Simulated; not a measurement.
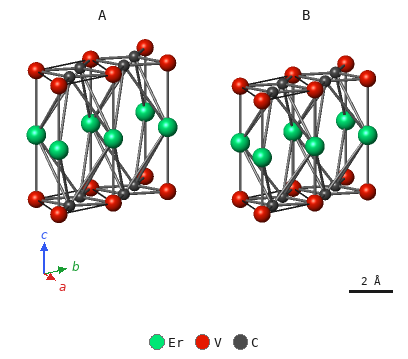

Two geometries of a crystal of ErVC2 (a generated structure, set up in P6/mmm) (coarse preliminary run), drawn at one scale. One is the start of a relaxation, the other its converged end. The picture is a ball-and-stick view of the cell of the calculation, repeated 1 × 2 × 1 with one cell outlined, seen slightly off an axis.

Computed with an electronic-structure code, DFT PBE, scalar-relativistic, plane waves, PAW; 4f electrons in the core of a trivalent norm-conserving potential. Settings: plane-wave cutoff 770 eV; k-point mesh 6 × 6 × 4; occupations gaussian; smearing width 0.1 eV; collinear spin; cell and atoms relaxed; force threshold 0.04 eV/Å; at most 70 steps.

Q: Which one is relaxed?

A: Structure B is the relaxed one. Over 4 accepted moves (5 points after the start) the energy falls by 107 meV per atom. All forces vanish by symmetry, so only the cell relaxes. The pressure goes from −10.26 to 0.01 GPa. At 1 point the geometry stayed and the basis and grid were re-selected for the new cell (energy shift of less than 0.05 meV per atom at most each time). The atoms keep their places relative to the cell (all moves are under 0.005 Å). Cell: a = b 3.726 → 3.612 Å (−3.1 %), c 6.186 → 5.438 Å (−12.1 %). Volume −17.4 %. Some distances before and after: Er–V 3.093 → 2.719 Å, C–Er 3.767 → 3.426 Å, C–V 2.151 → 2.085 Å. The space group stays P6/mmm (No. 191). The program noted that the starting moments weren't kept.

Time and hardware: the PBE cell relaxation behind this (4 atoms in its input) took 5 min of wall time on one thread of Intel Xeon at 2.5 GHz (Skylake/Cascade Lake), with a peak memory of 0.54 GiB. The command was `dft run input.yaml --threads 1 --pin off --max-ram 2560MiB --backend cpu --events-out ev --progress --plain --runs-dir out`. The host was shared with other jobs. The program was a development build.
